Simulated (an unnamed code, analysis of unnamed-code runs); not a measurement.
# AlN (P6_3mc): the host for defect calculations

Aim: the runs on the perfect crystal AlN (P6_3mc) that a defect calculation needs first.

Main program and level: unnamed code; plane-wave PAW DFT, PBEsol; relaxation of the defect-free supercell from its symmetric sites, in the first sound run; inputs show where later runs differ.

### Step 1. The structure

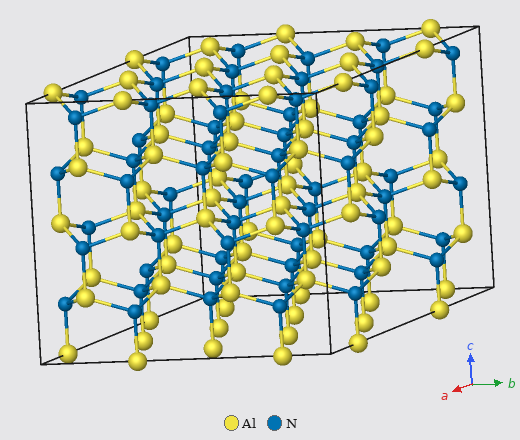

Start, viewed slightly off an axis; aluminium yellow, nitrogen blue. Some periodic images of atoms are drawn too.

The cell holds 96 atoms: 48 Al and 48 N. Its edges and angles: a = 10.787 Å, b = 10.787 Å, c = 9.967 Å, α = 90.0°, β = 90.0°, γ = 120.0°.

### Step 2. Defect free supercell relaxed from its symmetric sites

This cell, the one that will hold the defects, is built from the relaxed host. Its coarser k-points can move the atoms a little, so it is relaxed from the symmetric sites, as the reference for the test of stability.

Input file pristine.symmetric/input.yaml:

```yaml
crystal:
  lattice:
    - [9.3414478983, 5.3932874587, 0.0]
    - [-9.3414478983, 5.3932874587, 0.0]
    - [0.0, 0.0, 9.9670572]
  atoms:
    - { symbol: Al, position: [0.0, 0.1666666666, 0.24849975] }
    - { symbol: Al, position: [0.1666666666, 0.0, 0.24849975] }
    - { symbol: Al, position: [0.3333333334, 0.3333333334, 0.24849975] }
    - { symbol: Al, position: [0.0, 0.3333333334, 0.49849975] }
    - { symbol: Al, position: [0.1666666666, 0.1666666666, 0.49849975] }
    - { symbol: Al, position: [0.3333333334, 0.0, 0.49849975] }
    - { symbol: "N", position: [0.0, 0.3333333334, 0.18950025] }
    - { symbol: "N", position: [0.1666666666, 0.1666666666, 0.18950025] }
    - { symbol: "N", position: [0.3333333334, 0.0, 0.18950025] }
    - { symbol: "N", position: [0.0, 0.1666666666, 0.43950025] }
    - { symbol: "N", position: [0.1666666666, 0.0, 0.43950025] }
    - { symbol: "N", position: [0.3333333334, 0.3333333334, 0.43950025] }
    - { symbol: Al, position: [0.0, 0.1666666666, 0.74849975] }
    - { symbol: Al, position: [0.1666666666, 0.0, 0.74849975] }
    - { symbol: Al, position: [0.3333333334, 0.3333333334, 0.74849975] }
    - { symbol: Al, position: [0.0, 0.3333333334, 0.99849975] }
    - { symbol: Al, position: [0.1666666666, 0.1666666666, 0.99849975] }
    - { symbol: Al, position: [0.3333333334, 0.0, 0.99849975] }
    - { symbol: "N", position: [0.0, 0.3333333334, 0.68950025] }
    - { symbol: "N", position: [0.1666666666, 0.1666666666, 0.68950025] }
    - { symbol: "N", position: [0.3333333334, 0.0, 0.68950025] }
    - { symbol: "N", position: [0.0, 0.1666666666, 0.93950025] }
    - { symbol: "N", position: [0.1666666666, 0.0, 0.93950025] }
    - { symbol: "N", position: [0.3333333334, 0.3333333334, 0.93950025] }
    - { symbol: Al, position: [0.0, 0.6666666666, 0.24849975] }
    - { symbol: Al, position: [0.1666666666, 0.5, 0.24849975] }
    - { symbol: Al, position: [0.3333333334, 0.8333333333, 0.24849975] }
    - { symbol: Al, position: [0.0, 0.8333333333, 0.49849975] }
    - { symbol: Al, position: [0.1666666666, 0.6666666666, 0.49849975] }
    - { symbol: Al, position: [0.3333333334, 0.5, 0.49849975] }
    - { symbol: "N", position: [0.0, 0.8333333333, 0.18950025] }
    - { symbol: "N", position: [0.1666666666, 0.6666666666, 0.18950025] }
    - { symbol: "N", position: [0.3333333334, 0.5, 0.18950025] }
    - { symbol: "N", position: [0.0, 0.6666666666, 0.43950025] }
    - { symbol: "N", position: [0.1666666666, 0.5, 0.43950025] }
    - { symbol: "N", position: [0.3333333334, 0.8333333333, 0.43950025] }
    - { symbol: Al, position: [0.0, 0.6666666666, 0.74849975] }
    - { symbol: Al, position: [0.1666666666, 0.5, 0.74849975] }
    - { symbol: Al, position: [0.3333333334, 0.8333333333, 0.74849975] }
    - { symbol: Al, position: [0.0, 0.8333333333, 0.99849975] }
    - { symbol: Al, position: [0.1666666666, 0.6666666666, 0.99849975] }
    - { symbol: Al, position: [0.3333333334, 0.5, 0.99849975] }
    - { symbol: "N", position: [0.0, 0.8333333333, 0.68950025] }
    - { symbol: "N", position: [0.1666666666, 0.6666666666, 0.68950025] }
    - { symbol: "N", position: [0.3333333334, 0.5, 0.68950025] }
    - { symbol: "N", position: [0.0, 0.6666666666, 0.93950025] }
    - { symbol: "N", position: [0.1666666666, 0.5, 0.93950025] }
    - { symbol: "N", position: [0.3333333334, 0.8333333333, 0.93950025] }
    - { symbol: Al, position: [0.5, 0.1666666666, 0.24849975] }
    - { symbol: Al, position: [0.6666666666, 0.0, 0.24849975] }
    - { symbol: Al, position: [0.8333333333, 0.3333333334, 0.24849975] }
    - { symbol: Al, position: [0.5, 0.3333333334, 0.49849975] }
    - { symbol: Al, position: [0.6666666666, 0.1666666666, 0.49849975] }
    - { symbol: Al, position: [0.8333333333, 0.0, 0.49849975] }
    - { symbol: "N", position: [0.5, 0.3333333334, 0.18950025] }
    - { symbol: "N", position: [0.6666666666, 0.1666666666, 0.18950025] }
    - { symbol: "N", position: [0.8333333333, 0.0, 0.18950025] }
    - { symbol: "N", position: [0.5, 0.1666666666, 0.43950025] }
    - { symbol: "N", position: [0.6666666666, 0.0, 0.43950025] }
    - { symbol: "N", position: [0.8333333333, 0.3333333334, 0.43950025] }
    - { symbol: Al, position: [0.5, 0.1666666666, 0.74849975] }
    - { symbol: Al, position: [0.6666666666, 0.0, 0.74849975] }
    - { symbol: Al, position: [0.8333333333, 0.3333333334, 0.74849975] }
    - { symbol: Al, position: [0.5, 0.3333333334, 0.99849975] }
    - { symbol: Al, position: [0.6666666666, 0.1666666666, 0.99849975] }
    - { symbol: Al, position: [0.8333333333, 0.0, 0.99849975] }
    - { symbol: "N", position: [0.5, 0.3333333334, 0.68950025] }
    - { symbol: "N", position: [0.6666666666, 0.1666666666, 0.68950025] }
    - { symbol: "N", position: [0.8333333333, 0.0, 0.68950025] }
    - { symbol: "N", position: [0.5, 0.1666666666, 0.93950025] }
    - { symbol: "N", position: [0.6666666666, 0.0, 0.93950025] }
    - { symbol: "N", position: [0.8333333333, 0.3333333334, 0.93950025] }
    - { symbol: Al, position: [0.5, 0.6666666666, 0.24849975] }
    - { symbol: Al, position: [0.6666666666, 0.5, 0.24849975] }
    - { symbol: Al, position: [0.8333333333, 0.8333333333, 0.24849975] }
    - { symbol: Al, position: [0.5, 0.8333333333, 0.49849975] }
    - { symbol: Al, position: [0.6666666666, 0.6666666666, 0.49849975] }
    - { symbol: Al, position: [0.8333333333, 0.5, 0.49849975] }
    - { symbol: "N", position: [0.5, 0.8333333333, 0.18950025] }
    - { symbol: "N", position: [0.6666666666, 0.6666666666, 0.18950025] }
    - { symbol: "N", position: [0.8333333333, 0.5, 0.18950025] }
    - { symbol: "N", position: [0.5, 0.6666666666, 0.43950025] }
    - { symbol: "N", position: [0.6666666666, 0.5, 0.43950025] }
    - { symbol: "N", position: [0.8333333333, 0.8333333333, 0.43950025] }
    - { symbol: Al, position: [0.5, 0.6666666666, 0.74849975] }
    - { symbol: Al, position: [0.6666666666, 0.5, 0.74849975] }
    - { symbol: Al, position: [0.8333333333, 0.8333333333, 0.74849975] }
    - { symbol: Al, position: [0.5, 0.8333333333, 0.99849975] }
    - { symbol: Al, position: [0.6666666666, 0.6666666666, 0.99849975] }
    - { symbol: Al, position: [0.8333333333, 0.5, 0.99849975] }
    - { symbol: "N", position: [0.5, 0.8333333333, 0.68950025] }
    - { symbol: "N", position: [0.6666666666, 0.6666666666, 0.68950025] }
    - { symbol: "N", position: [0.8333333333, 0.5, 0.68950025] }
    - { symbol: "N", position: [0.5, 0.6666666666, 0.93950025] }
    - { symbol: "N", position: [0.6666666666, 0.5, 0.93950025] }
    - { symbol: "N", position: [0.8333333333, 0.8333333333, 0.93950025] }
basis:
  ecutwfc: 420
  xc_grid: 2
hamiltonian:
  xc: pbesol
kpoints:
  mp_grid: { grid: [1, 1, 1] }
scf:
  occupations: { method: fermi_dirac, width: 0.01 }
  max_iter: 80
output:
  forces: true
relax:
  f_tol: 0.01
  max_steps: 60
  escape_saddle: false
checkpoint:
  write: "../pristine.symmetric.run"
  compress: false
  write_wavefunctions: false
  write_every: 100000
```

On the command line:

```sh
$ dft run input.yaml --threads 4 --pin off --max-ram 7536MiB --backend cpu --events-out ev --progress --plain --runs-dir out
```

Numbers of over 12 decimals in the logs are rounded to 6 here.

Log:

```text
[... repeated set-up lines and file paths are left out, and long positions are rounded to six places ...]
Engine: dft, aarch64-unknown-linux-gnu
Pseudopotentials: kind: paw
Pseudopotential: Al, paw, valence charge 3, recommended cutoff 420 eV (normal), Al.paw
Pseudopotential: N, paw, valence charge 5, recommended cutoff 420 eV (normal), N.paw
Functional definition: PBEsol
  exchange = pbesol_x
  correlation = pbesol_c
Crystal: 96 atoms, lattice volume = 1004.303 Å³
Basis set: ecut = 420 eV, 19593 PW (Γ), exchange–correlation on 150×150×144 points (8 copies of the dense FFT grid, shifted against one another)
Bands: 288, of which v1, the nominal top of the filled ones, is band 192 counted from 1 (191 counted from 0)
Symmetry: 288 space group operations
Space group: P63mc (ITA 186), of the structure as read, at distance tolerance 1.0e-4 Å
k-points: 1
Non-local potential: Al, projectors of the file, l = 0: 2, l = 1: 2, l = 2: 1
Non-local potential: N, projectors of the file, l = 0: 2, l = 1: 2, l = 2: 1
PAW form: soft (Blöchl's): semilocal exchange-correlation on the pseudo side does not see the compensation charge
PAW frozen core: Al, regenerated for the run's functional, and the local potential with it (the file was generated under x = pbe(κ = 0.804, μ = 0.219515), c = pbe(β = 0.066725))
PAW frozen core: N, regenerated for the run's functional, and the local potential with it (the file was generated under x = pbe(κ = 0.804, μ = 0.219515), c = pbe(β = 0.066725))
PAW one-centre angular grid: Al, 110 points (default); XC on 64 Gauss nodes
PAW one-centre angular grid: N, 110 points (default); XC on 64 Gauss nodes
Initial density: superposition of atomic densities (neutral atoms: chi_scale 0, normalization atom), corrected by the library's trained network
Initial wavefunctions: pseudopotential atomic-orbital guess
Functional: x = pbesol(κ = 0.804, μ = 0.123457), c = pbesol(β = 0.046)
SCF iter   1: F=—  HF=-43485.831703 eV  |F-HF|=—  |Δ(HF+E_count)|=         —  Δρ=9.99e-3  dr2=1.05e0  ethr=1.77e-3  ⟨swp⟩=6.0  Hψ=1318  notcnv=0  defer=14
preconditioner: auto → Resta (q_TF=auto, 2.324 Å⁻¹)  ε∞=4.2  [insulator: Δε(μ)=4.015 eV  Ē_g=12.935 eV  σ=0.010 eV  W_gap=1.00  n_scr=210 (ndim 8)  ℏωp=23.0 eV  f_vac=0.000  D(μ)=0.00/eV (n_scr^D=0)  ε∞_Penn≈4.2]
SCF iter   2: F=—  HF=-43485.518818 eV  |F-HF|=—  |Δ(HF+E_count)|=   3.13e-1  Δρ=1.45e-3  dr2=1.69e-2  ethr=2.74e-4  ⟨swp⟩=2.0  Hψ=469  notcnv=0  defer=87
SCF iter   3: F=—  HF=-43485.517145 eV  |F-HF|=—  |Δ(HF+E_count)|=   1.67e-3  Δρ=7.85e-4  dr2=4.39e-3  ethr=4.39e-6  ⟨swp⟩=1.0  Hψ=201  notcnv=0  defer=87
SCF iter   4: F=—  HF=-43485.516956 eV  |F-HF|=—  |Δ(HF+E_count)|=   1.89e-4  Δρ=8.02e-5  dr2=4.76e-5  ethr=1.14e-6  ⟨swp⟩=2.0  Hψ=391  notcnv=0  defer=87
SCF iter   5: F=—  HF=-43485.514825 eV  |F-HF|=—  |Δ(HF+E_count)|=   2.13e-3  Δρ=2.72e-5  dr2=3.97e-6  ethr=1.24e-8  ⟨swp⟩=2.0  Hψ=390  notcnv=0  defer=87
SCF iter   6: F=-43485.514824 eV  HF=-43485.514824 eV  |F-HF|=2.63e-9  |Δ(HF+E_count)|=   8.02e-7  Δρ=3.13e-6  dr2=6.05e-8  ethr=6.51e-10  ⟨swp⟩=3.0  Hψ=675  notcnv=0
SCF 1 converged in 6 iterations: F = -43485.514824 eV  dr2 = 6.05e-8
  greatest PAW one-centre occupation: 0.784 electrons in one spin orbital (limit 2), on the N atom at site 95 (counted from 0), in its partial waves of l = 0
relax step   1: F+E_penalty+E_count = -43485.51482420 eV  Δ(F+E_penalty+E_count) = +0.000e0 eV  max|allowed force component| = 9.355e-3 eV/Å  Δτ_max = 0.0000 Å  (6 SCF iters, dr2 threshold 2.50e-6 eV, accepted)
Initial density: handed on by an earlier stage of this run
Initial wavefunctions: those handed on with the density
iter 1 solved again at ethr=2.73e-11 eV; its pass at ethr=3.10e-3 eV (dr2=1.05e-7 eV) is discarded
SCF iter   1: F=—  HF=-43485.517953 eV  |F-HF|=—  |Δ(HF+E_count)|=         —  Δρ=4.60e-6  dr2=1.26e-7  ethr=2.73e-11  ⟨swp⟩=3.0  Hψ=862  notcnv=0  defer=87
SCF iter   2: F=—  HF=-43485.514824 eV  |F-HF|=—  |Δ(HF+E_count)|=   3.13e-3  Δρ=3.70e-6  dr2=8.23e-8  ethr=2.60e-11  ⟨swp⟩=2.0  Hψ=877  notcnv=0
SCF iter   3: F=-43485.514824 eV  HF=-43485.514824 eV  |F-HF|=1.06e-9  |Δ(HF+E_count)|=   5.60e-9  Δρ=2.28e-6  dr2=2.93e-8  ethr=2.14e-11  ⟨swp⟩=1.0  Hψ=637  notcnv=0
SCF 2 converged in 3 iterations: F = -43485.514824 eV  dr2 = 2.93e-8
relax step   2: F+E_penalty+E_count = -43485.51482421 eV  Δ(F+E_penalty+E_count) = -6.097e-9 eV  max|allowed force component| = 9.355e-3 eV/Å  Δτ_max = 0.0000 Å  (3 SCF iters, accepted)
SCF converged after 3 iterations
Free energy (F): -43485.514824 eV
Harris-Foulkes:  -43485.514824 eV  (|F-HF|=1.06e-9)
Internal energy: -43485.514824 eV  (E = F + TS)
E sigma→0 (E₀):  -43485.514824 eV
Fermi energy:    9.092818 eV
--- Per-component energies (eV) ---
  E_band       = 686.895945
  E_kinetic    = 7622.242196
  E_local      = -10710.354729  (includes V_loc(G=0)·N_el)
  E_nonlocal   = 2668.973511
  E_hartree    = 3691.245960
  E_xc         = -4832.913514
  E_vxc        = -5158.058180  (∫ρ·V_xc dr)
  E_paw        = -27731.783214  (= ΣΔE_a)
  E_vpaw       = -1118.411971  (= ΣTr[D̂ρ^β])
  E_aug_tail   = 0.004511  (compensation charges beyond the density's cutoff)
  E_ewald      = -14195.196962
  E_core_change = 2.267417  (= ΣΔE_core)
  E_smearing   = -0.000000  (= −TS)
  E_closure    = -0.000000  (closes the sum)
  Σ components = -43485.514824   (vs F -43485.514824, Δ=0.00e0)
--- Forces (eV/Å), atoms counted from 1 ---
  atom   1  Al     0.00000000    -0.00000000    -0.00935538
  atom   2  Al     0.00000000    -0.00000000    -0.00935538
  atom   3  Al     0.00000000    -0.00000000    -0.00935538
  atom   4  Al     0.00000000     0.00000000    -0.00935538
  atom   5  Al     0.00000000     0.00000000    -0.00935538
  atom   6  Al     0.00000000     0.00000000    -0.00935538
  atom   7  N     -0.00000000     0.00000000     0.00935469
  atom   8  N     -0.00000000     0.00000000     0.00935469
  atom   9  N     -0.00000000     0.00000000     0.00935469
  atom  10  N     -0.00000000    -0.00000000     0.00935469
  atom  11  N     -0.00000000    -0.00000000     0.00935469
  atom  12  N     -0.00000000    -0.00000000     0.00935469
  atom  13  Al     0.00000000    -0.00000000    -0.00935538
  atom  14  Al     0.00000000    -0.00000000    -0.00935538
  atom  15  Al     0.00000000    -0.00000000    -0.00935538
  atom  16  Al     0.00000000     0.00000000    -0.00935538
  atom  17  Al     0.00000000     0.00000000    -0.00935538
  atom  18  Al     0.00000000     0.00000000    -0.00935538
  atom  19  N     -0.00000000     0.00000000     0.00935469
  atom  20  N     -0.00000000     0.00000000     0.00935469
  atom  21  N     -0.00000000     0.00000000     0.00935469
  atom  22  N     -0.00000000    -0.00000000     0.00935469
  atom  23  N     -0.00000000    -0.00000000     0.00935469
  atom  24  N     -0.00000000    -0.00000000     0.00935469
[...]
atom  89  Al     0.00000000     0.00000000    -0.00935538
  atom  90  Al     0.00000000     0.00000000    -0.00935538
  atom  91  N     -0.00000000     0.00000000     0.00935469
  atom  92  N     -0.00000000     0.00000000     0.00935469
  atom  93  N     -0.00000000     0.00000000     0.00935469
  atom  94  N     -0.00000000    -0.00000000     0.00935469
  atom  95  N     -0.00000000    -0.00000000     0.00935469
  atom  96  N     -0.00000000    -0.00000000     0.00935469
  max |Σ_I F_I| component: 3.28e-5 eV/Å
--- Relaxed structure (2 steps of the walk, 2 accepted, 0 SCFs on fresh bases) ---
  F+E_penalty+E_count = -43485.51482421 eV   max|allowed force component| = 9.355e-3 eV/Å
  atoms:
    - { symbol: Al, position: [1.3877787807814457e-17, 0.166667, 0.24849975] }
    - { symbol: Al, position: [0.166667, 0.0, 0.24849975] }
    - { symbol: Al, position: [0.333333, 0.333333, 0.24849975] }
    - { symbol: Al, position: [2.7755575615628914e-17, 0.333333, 0.498500] }
    - { symbol: Al, position: [0.166667, 0.166667, 0.498500] }
    - { symbol: Al, position: [0.333333, 2.7755575615628914e-17, 0.498500] }
    - { symbol: N, position: [2.7755575615628914e-17, 0.333333, 0.18950025] }
    - { symbol: N, position: [0.166667, 0.166667, 0.18950025] }
    - { symbol: N, position: [0.333333, 2.7755575615628914e-17, 0.18950025] }
    - { symbol: N, position: [1.3877787807814457e-17, 0.166667, 0.439500] }
    - { symbol: N, position: [0.166667, 0.0, 0.439500] }
    - { symbol: N, position: [0.333333, 0.333333, 0.439500] }
    - { symbol: Al, position: [1.3877787807814457e-17, 0.166667, 0.74849975] }
    - { symbol: Al, position: [0.166667, 0.0, 0.74849975] }
    - { symbol: Al, position: [0.333333, 0.333333, 0.74849975] }
    - { symbol: Al, position: [2.7755575615628914e-17, 0.333333, 0.998500] }
    - { symbol: Al, position: [0.166667, 0.166667, 0.998500] }
    - { symbol: Al, position: [0.333333, 2.7755575615628914e-17, 0.998500] }
    - { symbol: N, position: [2.7755575615628914e-17, 0.333333, 0.68950025] }
    - { symbol: N, position: [0.166667, 0.166667, 0.68950025] }
    - { symbol: N, position: [0.333333, 2.7755575615628914e-17, 0.68950025] }
    - { symbol: N, position: [1.3877787807814457e-17, 0.166667, 0.93950025] }
    - { symbol: N, position: [0.166667, 0.0, 0.93950025] }
    - { symbol: N, position: [0.333333, 0.333333, 0.93950025] }
    - { symbol: Al, position: [1.1102230246251565e-16, 0.666667, 0.24849975] }
    - { symbol: Al, position: [0.166667, 0.5, 0.24849975] }
    - { symbol: Al, position: [0.333333, 0.833333, 0.24849975] }
    - { symbol: Al, position: [5.551115123125783e-17, 0.833333, 0.498500] }
    - { symbol: Al, position: [0.166667, 0.666667, 0.498500] }
    - { symbol: Al, position: [0.333333, 0.5, 0.498500] }
    - { symbol: N, position: [5.551115123125783e-17, 0.833333, 0.18950025] }
    - { symbol: N, position: [0.166667, 0.666667, 0.18950025] }
    - { symbol: N, position: [0.333333, 0.5, 0.18950025] }
    - { symbol: N, position: [1.1102230246251565e-16, 0.666667, 0.439500] }
    - { symbol: N, position: [0.166667, 0.5, 0.439500] }
    - { symbol: N, position: [0.333333, 0.833333, 0.439500] }
    - { symbol: Al, position: [1.1102230246251565e-16, 0.666667, 0.74849975] }
    - { symbol: Al, position: [0.166667, 0.5, 0.74849975] }
    - { symbol: Al, position: [0.333333, 0.833333, 0.74849975] }
    - { symbol: Al, position: [5.551115123125783e-17, 0.833333, 0.998500] }
    - { symbol: Al, position: [0.166667, 0.666667, 0.998500] }
    - { symbol: Al, position: [0.333333, 0.5, 0.998500] }
    - { symbol: N, position: [5.551115123125783e-17, 0.833333, 0.68950025] }
    - { symbol: N, position: [0.166667, 0.666667, 0.68950025] }
    - { symbol: N, position: [0.333333, 0.5, 0.68950025] }
    - { symbol: N, position: [1.1102230246251565e-16, 0.666667, 0.93950025] }
    - { symbol: N, position: [0.166667, 0.5, 0.93950025] }
    - { symbol: N, position: [0.333333, 0.833333, 0.93950025] }
[...]
- { symbol: Al, position: [0.666667, 0.666667, 0.498500] }
    - { symbol: Al, position: [0.833333, 0.500000, 0.498500] }
[...]
- { symbol: N, position: [0.666667, 0.500000, 0.439500] }
    - { symbol: N, position: [0.833333, 0.833333, 0.439500] }
    - { symbol: Al, position: [0.500000, 0.666667, 0.74849975] }
    - { symbol: Al, position: [0.666667, 0.500000, 0.74849975] }
    - { symbol: Al, position: [0.833333, 0.833333, 0.74849975] }
    - { symbol: Al, position: [0.500000, 0.833333, 0.998500] }
    - { symbol: Al, position: [0.666667, 0.666667, 0.998500] }
    - { symbol: Al, position: [0.833333, 0.500000, 0.998500] }
    - { symbol: N, position: [0.500000, 0.833333, 0.68950025] }
    - { symbol: N, position: [0.666667, 0.666667, 0.68950025] }
    - { symbol: N, position: [0.833333, 0.500000, 0.68950025] }
    - { symbol: N, position: [0.500000, 0.666667, 0.93950025] }
    - { symbol: N, position: [0.666667, 0.500000, 0.93950025] }
    - { symbol: N, position: [0.833333, 0.833333, 0.93950025] }
```

The job ended after 7 s (4 threads of Arm Neoverse V2, shared host; peak memory 1.1 GiB; 26 s of CPU time).

Hardly anything moved in the relaxation; the energy changed by under 0.2 meV an atom.

(Part 1 of 3 ends here.)

[Logs are printed without paths, hosts, clocks, repeated set-up lines and the standing remarks that a program may print on its own settings, such as how far it seeks lower states.]

[Hosts, paths, dates, database ids (printed as entryN), source tags and the programs' standing remarks are cut or masked in the printed files.]

[Runs of the host that timed out are not shown.]

[For some hosts the program warned that the k-mesh of the response run may be too coarse for force constants and the static dielectric constant; such warnings are not always shown.]
